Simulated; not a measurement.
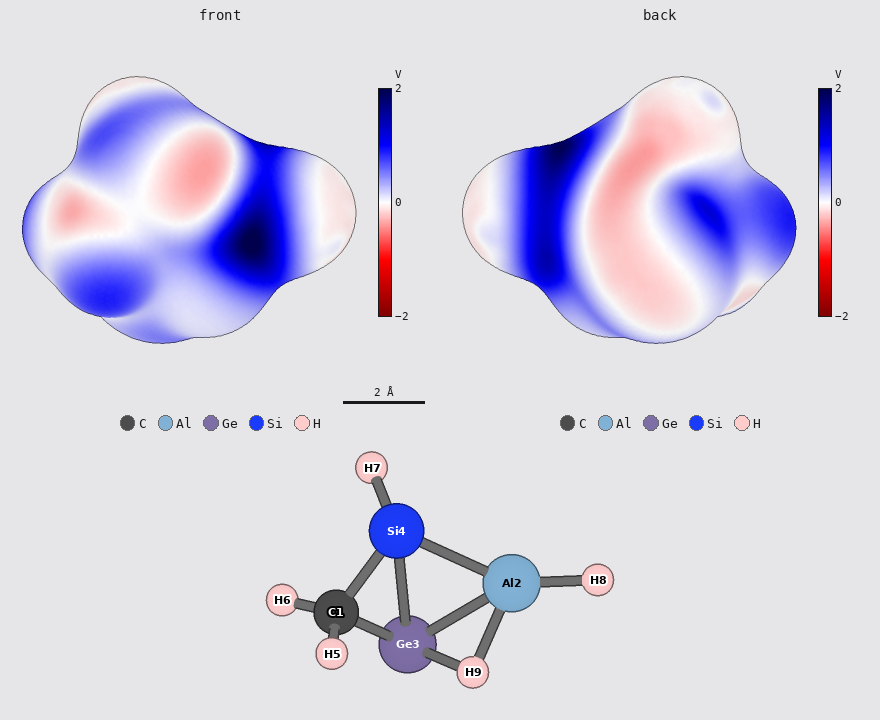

CH5AlGeSi. The electrostatic potential painted on the density surface at 0.002 e/bohr³, seen from the front and from behind; red is negative and blue positive. The bare structure is drawn below in the same view.

Geometry: B3LYP-D3(BJ)/def2-SVP.

All numbers below come from isolated molecule in a Gaussian basis; Kohn-Sham density functional theory, functional PBE0.

Input file:

```
crystal:
  periodic: [false, false, false]
  atoms:
    - {symbol: C, position_ang: [-0.950367, -0.672923, 0.381365]}
    - {symbol: Al, position_ang: [1.434328, -2.106426, -1.299556]}
    - {symbol: Ge, position_ang: [-0.748670, -0.878877, -1.666932]}
    - {symbol: Si, position_ang: [0.923399, -0.703079, 0.556345]}
    - {symbol: H, position_ang: [-1.495083, -1.510714, 0.830279]}
    - {symbol: H, position_ang: [-1.440992, 0.284575, 0.606911]}
    - {symbol: H, position_ang: [1.435677, 0.710125, 0.456671]}
    - {symbol: H, position_ang: [2.476746, -3.069590, -1.985105]}
    - {symbol: H, position_ang: [-0.260692, -2.612158, -1.407718]}
basis:
  gaussian: {orbitals: def2-TZVPD}
hamiltonian: {xc: {name: PBE0}}
output: {forces: true, orbitals: {seedname: orbitals}}
```

Launched as:

```sh
dft run input.yaml --threads 2 --pin off --max-ram 4350MiB --events-out events.jsonl --progress --plain --runs-dir runs
```

Q: Which sites attract a positive test charge, and which a negative one?

A: A positive charge is drawn to the negative regions and a negative charge to the positive ones. The most negative region (about −0.4 V, or −9 kcal/mol for a unit charge) lies over H7, the most positive (about +1.9 V, or +44 kcal/mol for a unit charge) over Al2.

Run time: the run behind this (9 atoms in its input) needed 17 s on 2 threads of Intel Xeon at 2.5 GHz (Skylake/Cascade Lake). The host was shared with other jobs. The program was a development build.
